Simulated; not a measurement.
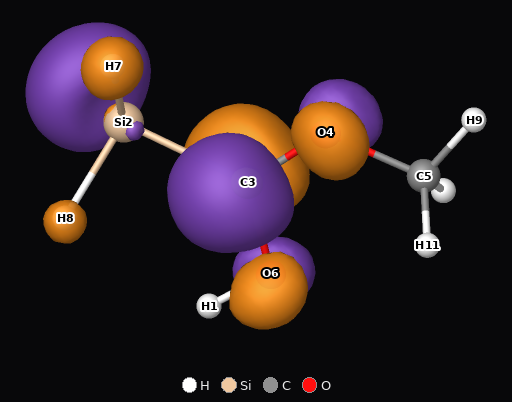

The picture shows: C2H6O2Si. The LUMO at ±0.15 Å⁻³ᐟ² (orange and purple are the two phases), seen at a tilt.

The product side of a reaction path; geometry: PBE0-D4/def2-TZVP.

Theory: RKS PBE0-D4/def2-TZVPP.

The calculation's input:

```
crystal:
  periodic: [false, false, false]
  atoms:
    - {symbol: H, position_ang: [1.535430, -0.716893, -1.177255]}
    - {symbol: Si, position_ang: [0.936488, -1.693069, 1.298523]}
    - {symbol: C, position_ang: [0.299726, -0.356878, 0.170290]}
    - {symbol: O, position_ang: [-0.761863, 0.352911, 0.438340]}
    - {symbol: C, position_ang: [-1.379913, 1.134339, -0.588237]}
    - {symbol: O, position_ang: [0.722096, -0.204879, -1.079333]}
    - {symbol: H, position_ang: [0.912638, -0.942493, 2.595484]}
    - {symbol: H, position_ang: [2.368142, -1.564803, 0.826890]}
    - {symbol: H, position_ang: [-2.226851, 1.616916, -0.107925]}
    - {symbol: H, position_ang: [-1.720149, 0.493801, -1.402663]}
    - {symbol: H, position_ang: [-0.685844, 1.881148, -0.974014]}
basis:
  gaussian: {orbitals: def2-TZVPP}
hamiltonian: {xc: pbe0, dispersion: d4}
output: {orbitals: {seedname: orbitals}}
```

Launched as:

```sh
dft run in.yaml --threads 4 --pin off --events-out ev --progress --plain --max-ram 9574MiB
```

Describe this orbital and give its energy.

It lies mainly on C3 (about 35 %), Si2 (about 25 %), O4 (about 10 %) and O6 (about 10 %). Its energy is −1.17 eV.

The PBE0-D4/def2-TZVPP run behind this (11 atoms in its input) took 2 s of wall time on 4 threads of Arm Neoverse V2. The host was shared, so the time is rough. The program was a development build.
